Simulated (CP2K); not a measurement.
# C4H11N (tert-butylamine): Pade/SZV-MOLOPT-SR-GTH (core potential)

Aim: the vertical ionisation energy of C4H11N (tert-butylamine) at Pade/SZV-MOLOPT-SR-GTH (core potential), from 2 runs. 

The calculation is run with CP2K 2026.2.

1 further run of the same task is left out (set aside as unsound or not needed).

### 1 The structure to begin with

The species is C4H11N (16 atoms), meant as a singlet with charge 0. SMILES: `CC(C)(C)N`. The coordinates come from a PBE0-D4/def2-TZVP relaxation. This is one conformer, not always the lowest.

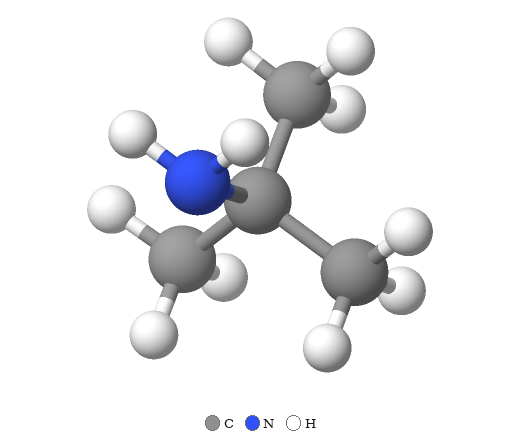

The structure, seen from a chosen angle (carbon grey, nitrogen blue, hydrogen white).

### 2 The energy at Pade/SZV-MOLOPT-SR-GTH (core potential)

Contents of calc.inp:

```
&GLOBAL
    PROJECT_NAME calc
    RUN_TYPE ENERGY
    PRINT_LEVEL MEDIUM
&END GLOBAL

&FORCE_EVAL
    METHOD QS
    &DFT
        BASIS_SET_FILE_NAME BASIS_MOLOPT
        POTENTIAL_FILE_NAME GTH_POTENTIALS
        CHARGE 0
        MULTIPLICITY 1
        &QS
            METHOD GPW
            EPS_DEFAULT 1.0E-10
        &END QS
        &MGRID
            CUTOFF 400
            REL_CUTOFF 50
            NGRIDS 4
        &END MGRID
        &POISSON
            PERIODIC NONE
            POISSON_SOLVER MULTIPOLE
        &END POISSON
        &SCF
            SCF_GUESS ATOMIC
            EPS_SCF 1.0E-06
            MAX_SCF 100
            ADDED_MOS 10
            &DIAGONALIZATION
                ALGORITHM STANDARD
            &END DIAGONALIZATION
            &MIXING
                METHOD DIRECT_P_MIXING
                ALPHA 0.4
            &END MIXING
        &END SCF
        &XC
            &XC_FUNCTIONAL PADE
            &END XC_FUNCTIONAL
        &END XC
        &PRINT
            &MOMENTS
                PERIODIC F
                REFERENCE COM
                MAX_MOMENT 1
            &END MOMENTS
            &MO ON
                ENERGIES T
                OCCUPATION_NUMBERS T
                NDIGITS 6
                &EACH
                    QS_SCF 0
                &END EACH
                ADD_LAST NUMERIC
            &END MO
            &HIRSHFELD OFF
            &END HIRSHFELD
        &END PRINT
    &END DFT
    &SUBSYS
        &CELL
            ABC [angstrom] 11 10.7 10.9
            PERIODIC NONE
        &END CELL
        &COORD
            C      5.182400     6.110850     4.184450
            C      5.361500     5.550050     5.589050
            C      6.777300     5.821150     6.080250
            C      5.096200     4.043550     5.581950
            N      4.444600     6.274350     6.471050
            H      5.371200     7.185950     4.178950
            H      4.161900     5.943050     3.826750
            H      5.865500     5.629550     3.480850
            H      6.914100     5.442750     7.097950
            H      6.976700     6.894350     6.087850
            H      7.514300     5.330450     5.440350
            H      5.209300     3.627450     6.587350
            H      5.787500     3.514050     4.919850
            H      4.078000     3.833050     5.241750
            H      4.525700     5.923250     7.419150
            H      3.485700     6.112250     6.183050
        &END COORD
        &KIND C
            BASIS_SET SZV-MOLOPT-SR-GTH-q4
            POTENTIAL GTH-PADE-q4
        &END KIND
        &KIND N
            BASIS_SET SZV-MOLOPT-SR-GTH-q5
            POTENTIAL GTH-PADE-q5
        &END KIND
        &KIND H
            BASIS_SET SZV-MOLOPT-SR-GTH-q1
            POTENTIAL GTH-PADE-q1
        &END KIND
    &END SUBSYS
&END FORCE_EVAL
```

Run with:

```console
$ OMP_NUM_THREADS=1 cp2k.psmp calc.inp > calc.out
```

Log:

```text
CP2K| version string:                                       CP2K version 2026.2
[...]
 GLOBAL| Method name                                                        CP2K
[...]
 GLOBAL| Run type                                                         ENERGY
[...]
 DFT| Spin restricted Kohn-Sham (RKS) calculation                            RKS
 DFT| Multiplicity                                                             1
[...]
 DFT| Charge                                                                   0
[...]
 FUNCTIONAL| PADE:
 QS| Method:                                                                 GPW
[...]
 QS| Density cutoff [a.u.]:                                                200.0
[...]
 QS| Relative density cutoff [a.u.]:                                        25.0
[...]
                             - Atoms:                                         16
[...]
                             - Spherical basis functions:                     31
[...]
 Number of electrons:                                                         32
[...]
     1 P_Mix/Diag. 0.40E+00    0.5     1.40976576       -36.9561291791 -3.70E+01
[...]
    12 DIIS/Diag.  0.31E-06    0.7     0.00000045       -39.0144980972 -4.09E-12
  *** SCF run converged in    12 steps ***
[...]
  Overlap energy of the core charge distribution:               0.00000520731733
  Self energy of the core charge distribution:                -91.65874669167370
  Core Hamiltonian energy:                                     30.32356090199582
  Hartree energy:                                              35.76086589722555
  Exchange-correlation energy:                                -13.44018341203016
  Total energy:                                               -39.01449809716516
[...]
                     Mulliken Population Analysis
 #  Atom  Element  Kind  Atomic population                           Net charge
       1     C        1          4.338979                             -0.338979
       2     C        1          3.891017                              0.108983
       3     C        1          4.338965                             -0.338965
       4     C        1          4.352347                             -0.352347
       5     N        2          5.561618                             -0.561618
       6     H        3          0.875999                              0.124001
       7     H        3          0.889165                              0.110835
       8     H        3          0.886018                              0.113982
       9     H        3          0.889186                              0.110814
      10     H        3          0.875999                              0.124001
      11     H        3          0.886018                              0.113982
      12     H        3          0.890520                              0.109480
[...]
  Dipole moment [Debye]
    X= -0.2932217E+00 Y= -0.1480450E+01 Z=  0.2061468E-01  Total=      1.5093495
 ENERGY| Total FORCE_EVAL ( QS ) energy [hartree]            -39.014498097165159
[...]
```

Run time: 9.6 s. Hardware: 1 thread of Arm Neoverse V1, shared host; peak memory 0.88 GiB.

### 3 The doublet cation at the same level

Contents of run.inp:

```
&global
 project_name run
 run_type ENERGY
 print_level MEDIUM
&end global
&force_eval
 method Quickstep
 &dft
  basis_set_file_name BASIS_MOLOPT
  potential_file_name GTH_POTENTIALS
  charge 1
  multiplicity 2
  uks T
  ! Quickstep
  &qs
   method GPW
   eps_default 1.0E-10
  &end qs
  &mgrid
   cutoff 400
   rel_cutoff 50
   ngrids 4
  &end mgrid
  &poisson
   periodic NONE
   poisson_solver MULTIPOLE
  &end poisson
  ! SCF settings
  &scf
   scf_guess ATOMIC
   eps_scf 1.0E-06
   max_scf 30
   &ot
    minimizer DIIS
    preconditioner FULL_ALL
   &end ot
   &outer_scf
    eps_scf 1.0E-06
    max_scf 5
   &end outer_scf
  &end scf
  ! functional
  &xc
   &xc_functional PADE
   &end xc_functional
  &end xc
  ! extra output
  &print
   &moments
    periodic F
    reference COM
    max_moment 1
   &end moments
   &mo_cubes
    nlumo 5
    nhomo -1
    write_cube F
   &end mo_cubes
   &hirshfeld OFF
   &end hirshfeld
  &end print
 &end dft
 &subsys
  ! vacuum box
  &cell
   abc 11 10.7 10.9
   periodic NONE
  &end cell
  &coord
   C     -0.239600     0.658600    -1.338700
   C     -0.060500     0.097800     0.065900
   C      1.355300     0.368900     0.557100
   C     -0.325800    -1.408700     0.058800
   N     -0.977400     0.822100     0.947900
   H     -0.050800     1.733700    -1.344200
   H     -1.260100     0.490800    -1.696400
   H      0.443500     0.177300    -2.042300
   H      1.492100    -0.009500     1.574800
   H      1.554700     1.442100     0.564700
   H      2.092300    -0.121800    -0.082800
   H     -0.212700    -1.824800     1.064200
   H      0.365500    -1.938200    -0.603300
   H     -1.344000    -1.619200    -0.281400
   H     -0.896300     0.471000     1.896000
   H     -1.936300     0.660000     0.659900
  &end coord
  &topology
   &center_coordinates
   &end center_coordinates
  &end topology
  &kind C
   basis_set SZV-MOLOPT-SR-GTH-q4
   potential GTH-PADE-q4
  &end kind
  &kind N
   basis_set SZV-MOLOPT-SR-GTH-q5
   potential GTH-PADE-q5
  &end kind
  &kind H
   basis_set SZV-MOLOPT-SR-GTH-q1
   potential GTH-PADE-q1
  &end kind
 &end subsys
&end force_eval
```

Run with:

```console
$ OMP_NUM_THREADS=1 cp2k.psmp -i run.inp -o run.out
```

Log, cut to the lines that bear on the results:

```text
CP2K| version string:                                       CP2K version 2026.2
[...]
 GLOBAL| Method name                                                        CP2K
[...]
 GLOBAL| Run type                                                         ENERGY
[...]
 DFT| Spin unrestricted (spin-polarized) Kohn-Sham calculation               UKS
 DFT| Multiplicity                                                             2
[...]
 DFT| Charge                                                                   1
[...]
 FUNCTIONAL| PADE:
 QS| Method:                                                                 GPW
[...]
 QS| Density cutoff [a.u.]:                                                200.0
[...]
 QS| Relative density cutoff [a.u.]:                                        25.0
[...]
                             - Atoms:                                         16
[...]
                             - Spherical basis functions:                     31
[...]
 Number of electrons:                                                         16
[...]
     1 OT DIIS     0.15E+00    1.0     0.15034784       -36.6099506505 -3.66E+01
[...]
     7 OT DIIS     0.15E+00    1.4     0.00000059       -38.7184538274 -4.42E-10
  *** SCF run converged in     7 steps ***
[...]
  Overlap energy of the core charge distribution:               0.00000520731733
  Self energy of the core charge distribution:                -91.65874669167370
  Core Hamiltonian energy:                                     29.30368482303068
  Hartree energy:                                              36.57398872595316
  Exchange-correlation energy:                                -12.93738589206304
  Total energy:                                               -38.71845382743557
[...]
                     Mulliken Population Analysis
 #  Atom  Element  Kind  Atomic population (alpha,beta) Net charge  Spin moment
       1     C        1         2.186238     2.149245    -0.335483     0.036993
       2     C        1         1.966652     1.911468     0.121880     0.055184
       3     C        1         2.186228     2.149273    -0.335500     0.036955
       4     C        1         2.240805     2.082184    -0.322989     0.158621
[...]
  Dipole moment [Debye]
    X= -0.2156125E+01 Y= -0.4859298E+00 Z=  0.1739723E+01  Total=      2.8127632
[...]
 HOMO - LUMO gap [eV] :    0.858883
 ENERGY| Total FORCE_EVAL ( QS ) energy [hartree]            -38.718453827435575
[...]
```

It took 56 s on 1 thread of Arm Neoverse V1, shared host; peak memory 0.97 GiB.

### 4 Summary of results

At Pade/SZV-MOLOPT-SR-GTH (core potential):

| quantity | value |
| --- | --- |
| singlet C4H11N: total energy | -39.01450 Eh |
| singlet C4H11N: dipole moment | 1.51 D |
| singlet C4H11N: HOMO energy | -2.91 eV |
| singlet C4H11N: LUMO energy | 7.97 eV |
| singlet C4H11N: HOMO–LUMO gap | 10.88 eV |
| doublet cation: total energy | -38.71845 Eh |
| doublet cation: HOMO energy (highest over α and β) | -13.36 eV |
| doublet cation: LUMO energy (lowest over α and β) | -12.50 eV |
| doublet cation: ⟨S²⟩ | 0.751 |
| vertical ionisation energy (to the doublet cation) | 8.056 eV |

In words: The vertical ionisation energy comes to 8.06 eV (777 kJ/mol). The negative HOMO energy of the first species, 2.91 eV, lies 5.15 eV below that difference. In a minimal basis such a difference can be off by several eV, whatever the method.
